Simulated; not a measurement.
## Two runs on CoHO

System: CoHO, charge +1, multiplicity 2.
Method of the first run: UKS r2SCAN-D4/def2-TZVPP.

The geometry comes from this level: PBE0-D4/def2-TZVPP. Text and figures count atoms from 1; the logs count them from 0 in places.

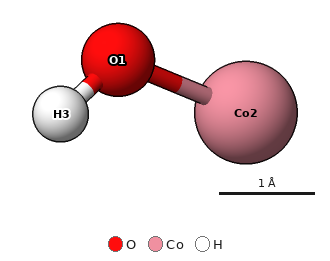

Fig. 1: The structure as given in the input (ball-and-stick view, seen at an oblique angle; atoms are numbered from 1 in the order of the input). Sticks mark near contacts. Bond lengths as drawn: Co–O 1.74 Å and H–O 0.97 Å.

## Input file, the first run
```yaml
crystal:
  periodic: [false, false, false]
  atoms:
    - { symbol: O, position_ang: [0.00507154, 0.36903186, -0.29681501] }
    - { symbol: Co, position_ang: [-0.00202084, -0.14704687, 1.36100026] }
    - { symbol: H, position_ang: [-0.0030507, -0.22198499, -1.06417525] }
magnetization:
  spin_polarized: true
  initial_magnetization: 1
total_charge: 1
basis:
  gaussian: { orbitals: def2-TZVPP }
hamiltonian:
  xc: r2scan
  dispersion: d4
```

Launched with:
```bash
dft run input.yaml --threads 2 --pin off --max-ram 5120MiB --backend cpu --events-out ev --progress --plain --runs-dir out
```

Hardware: 2 threads of Intel Xeon @ 2.70GHz, 189 GiB of memory available, shared host.

## Output (the first run)
```
Engine: dft, x86_64-unknown-linux-gnu
Functional definition: r2SCAN
  parameter k0 = 0.174
  parameter k1 = 0.065
  parameter a1 = 4.9479
  exchange = r2scan_x(k0 = k0, k1 = k1, a1 = a1)
  correlation = r2scan_c
696 factors; their error is unknown
mean field evaluation 1: about -39658.3079 eV, gradient 1.0e2 eV
mean field evaluation 2: about -39257.5859 eV, gradient 3.0e2 eV
mean field evaluation 4: about -39563.2033 eV, gradient 1.9e2 eV
mean field evaluation 8: about -39681.0039 eV, gradient 1.5e0 eV
mean field evaluation 16: about -39681.0094 eV, gradient 6.3e-4 eV
mean field evaluation 32: about -39647.7412 eV, gradient 4.5e1 eV
mean field evaluation 64: about -39668.4303 eV, gradient 5.4e1 eV
mean field evaluation 96: about -39681.0467 eV, gradient 2.4e-5 eV
mean field evaluation 128: about -39669.5110 eV, gradient 5.2e1 eV
mean field evaluation 160: about -39680.8960 eV, gradient 1.2e0 eV
mean field evaluation 192: about -39681.0233 eV, gradient 8.2e-2 eV
mean field evaluation 224: about -39665.0786 eV, gradient 6.2e1 eV
mean field evaluation 256: about -39681.0071 eV, gradient 1.3e0 eV
mean field evaluation 288: about -39681.0094 eV, gradient 2.4e-4 eV
mean field evaluation 320: about -39681.0094 eV, gradient 3.0e-6 eV
mean field evaluation 352: about -39680.4193 eV, gradient 8.8e-1 eV
mean field evaluation 384: about -39680.7190 eV, gradient 1.0e0 eV
mean field evaluation 416: about -39681.0528 eV, gradient 8.1e-2 eV
mean field evaluation 448: about -39681.0150 eV, gradient 3.4e-2 eV
mean field evaluation 480: about -39681.0545 eV, gradient 7.6e-1 eV
mean field -39681.05721245 eV, -1458.2519557708 hartree, gradient 1.9e-6 eV, S^2 1.756862; 22 other end points of the search recorded, 0 dependent functions left out
reference -39681.05722324 eV, -1458.2519561675 hartree; 18, 17 occupied and 91, 92 virtual orbitals, 696 factors
Total energy: -39681.06311321 eV, -1458.2521726197 hartree
```

The second run used a changed input.

## The two runs side by side

| quantity | the first run | the second run |
| --- | --- | --- |
| outcome | converged | converged |
| total energy (hartree) | −1458.252173 | −1457.990211 |
| ⟨S²⟩ | 1.757 | 1.650 |
| basis functions | 109 | 109 |
| wall time (shared host) | 79 s | 32 s |

Which change of the input explains these differences?

The change (lines with − go, lines with + come):
```diff
-  xc: r2scan
+  xc: pbe
```

The total energies belong to different methods, so their difference says nothing on which is more stable or more accurate. The functional changes from r2SCAN to PBE. On the same kind of shared host the second run took about 0.4 times as long.

## Output (the second run)
```
Engine: dft, x86_64-unknown-linux-gnu
Functional definition: PBE
  parameter kappa = 0.804
  parameter beta = 0.06672455060314922
  exchange = pbe_x(kappa = kappa, mu = beta*pi^2/3)
  correlation = pbe_c(beta = beta)
696 factors; their error is unknown
mean field evaluation 1: about -39649.7190 eV, gradient 1.1e2 eV
mean field evaluation 2: about -39233.1660 eV, gradient 3.1e2 eV
mean field evaluation 4: about -39551.0932 eV, gradient 1.9e2 eV
mean field evaluation 8: about -39673.9135 eV, gradient 1.3e0 eV
mean field evaluation 16: about -39673.9057 eV, gradient 2.0e-5 eV
mean field evaluation 32: about -39600.0257 eV, gradient 5.6e1 eV
mean field evaluation 64: about -39673.7645 eV, gradient 1.1e-2 eV
mean field evaluation 96: about -39673.9057 eV, gradient 4.0e-2 eV
mean field evaluation 128: about -39673.8917 eV, gradient 1.6e0 eV
mean field evaluation 160: about -39673.9057 eV, gradient 7.2e-6 eV
mean field evaluation 192: about -39673.9057 eV, gradient 2.3e-4 eV
mean field evaluation 224: about -39673.9057 eV, gradient 7.2e-3 eV
mean field evaluation 256: about -39673.7645 eV, gradient 2.2e-4 eV
mean field evaluation 288: about -39673.8160 eV, gradient 4.5e0 eV
mean field evaluation 320: about -39673.8737 eV, gradient 1.5e-1 eV
mean field evaluation 352: about -39670.2711 eV, gradient 2.2e1 eV
mean field evaluation 384: about -39673.4510 eV, gradient 1.1e0 eV
mean field -39673.90572129 eV, -1457.9891433182 hartree, gradient 1.7e-6 eV, S^2 1.650339; 18 other end points of the search recorded, 0 dependent functions left out
reference -39673.90575215 eV, -1457.9891444524 hartree; 18, 17 occupied and 91, 92 virtual orbitals, 696 factors
Total energy: -39673.93476644 eV, -1457.9902107078 hartree
```

For the first run: ⟨S²⟩ is 1.76 against 0.75 for a pure state: the solution is spin-contaminated. For the second run: ⟨S²⟩ is 1.65 against 0.75 for a pure state: the solution is spin-contaminated.
